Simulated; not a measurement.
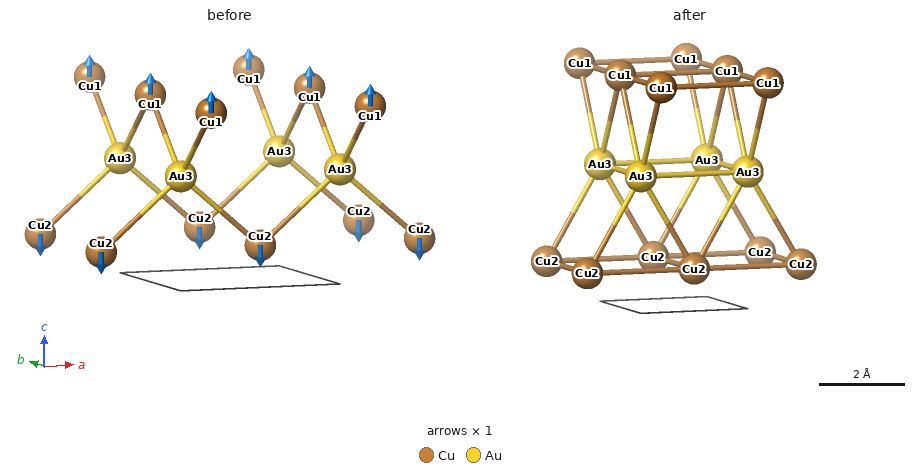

The structure of a free-standing layer of Cu$_{2}$Au (a generated structure, set up in P-4m2) (coarse preliminary run) before (left) and after (right) a relaxation, at one scale. The blue arrows give the displacements (the part carried along by the change of the cell is left out), at their true length.

The picture is a ball-and-stick view of the cell of the calculation, outlined in the plane, without the vacuum, seen slightly off an axis.

The calculation used DFT PBE, scalar-relativistic, plane waves, PAW.

Input
```yaml
crystal:
  lattice:
    - [4.01278739, 0.0, 0.0]
    - [0.0, 4.01278739, 0.0]
    - [0.0, 0.0, 18.0]
  atoms:
    - { symbol: Cu, position: [0.0, 0.5, 0.59529839] }
    - { symbol: Cu, position: [0.5, 0.0, 0.40470161] }
    - { symbol: Au, position: [0.0, 0.0, 0.5] }
  periodic: [true, true, false]
basis:
  ecutwfc: 420
kpoints:
  mp_grid: { grid: [4, 4, 1] }
hamiltonian:
  xc: pbe
scf:
  occupations: { method: gaussian, width: 0.1 }
  lower_state_search: "off"
output:
  forces: true
  stress: true
  eigenvalues: true
relax:
  adjacent_minimum: "off"
  f_tol: 0.04
  max_steps: 70
  cell: { stress_2d_tol: 0.16 }
```

Launched with:
```bash
dft run input.yaml --threads 1 --pin off --max-ram 2560MiB --backend cpu --events-out ev --progress --plain --runs-dir out
```

Question: Summarise the run.

Answer: The run failed before the relaxation converged. After 8 geometry steps the energy has fallen by 846 meV per atom. Largest force component: 0.9 eV/Å at the start, 0.38 eV/Å at the end. The largest moves, 0.53 Å, are those of Cu1 and Cu2. Cu1 goes along the normal (+c). Au stays in place. In the plane the drawn cell goes a 4.013 → 2.693 Å (−32.9 %), b 4.013 → 2.693 Å (−32.9 %). Some distances before and after: Au3–Au3 4.013 → 2.693 Å, Cu1–Cu1 4.013 → 2.693 Å, Cu1–Au3 2.640 → 2.620 Å. Among the angles between lasting bonds that change: Cu1–Au3–Cu1 98.9° → 61.8°, Au3–Cu1–Au3 98.9° → 61.8°, Cu1–Au3–Cu2 115.0° → 137.4°. The program noted that it reset the height of the cell.

Limits of the set-up: the k-point mesh may be coarse for a cell with partly filled bands.

The PBE cell relaxation behind this (3 atoms in its input) lasted 3.9 min of wall time on one thread of Arm Neoverse N1, with a peak memory of 0.55 GiB. The host was shared, so the time is rough. The program was a development build.
